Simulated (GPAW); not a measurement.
# Eigenchannels: one Sc atom in a Ga chain

The transmission of one Sc atom in a Ga chain is taken apart here into eigenchannels, independent ways through the junction (PBE in GPAW, DZP basis). They are numbered by size at each energy, so that one number can stand for different waves at different energies. The atoms stand where they were built, without relaxation. Both spins are treated alike.

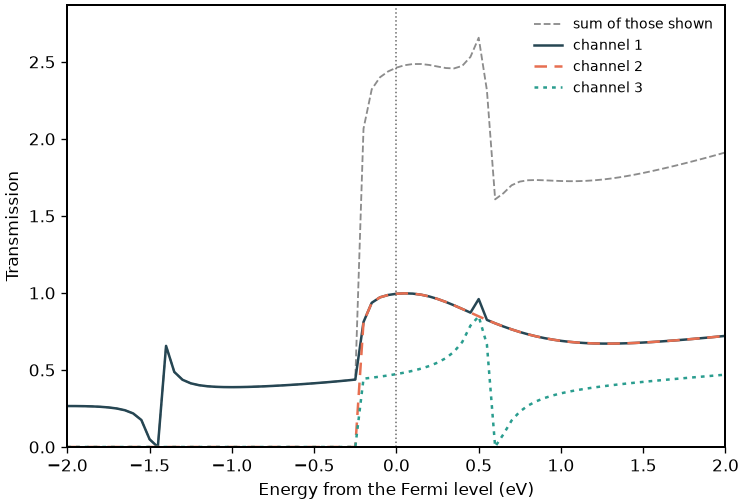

At the Fermi level channel 1, channel 2 and channel 3 pass 0.99, 0.99 and 0.47 of an electron wave for each spin. In this window channel 2 passes more than a tenth only from −0.20 eV on. The leads are straight, evenly spaced chains, which a free chain of such atoms needn't be.

Values given without a source come from calculations.

Cost of the run (GPAW, transmission, PBE, LCAO, ScGa10, 11 atoms, k-mesh 1×1×3, basis dzp, transverse mesh 1×1): 56 s of wall time on 1 thread of Arm Neoverse V2, shared host.
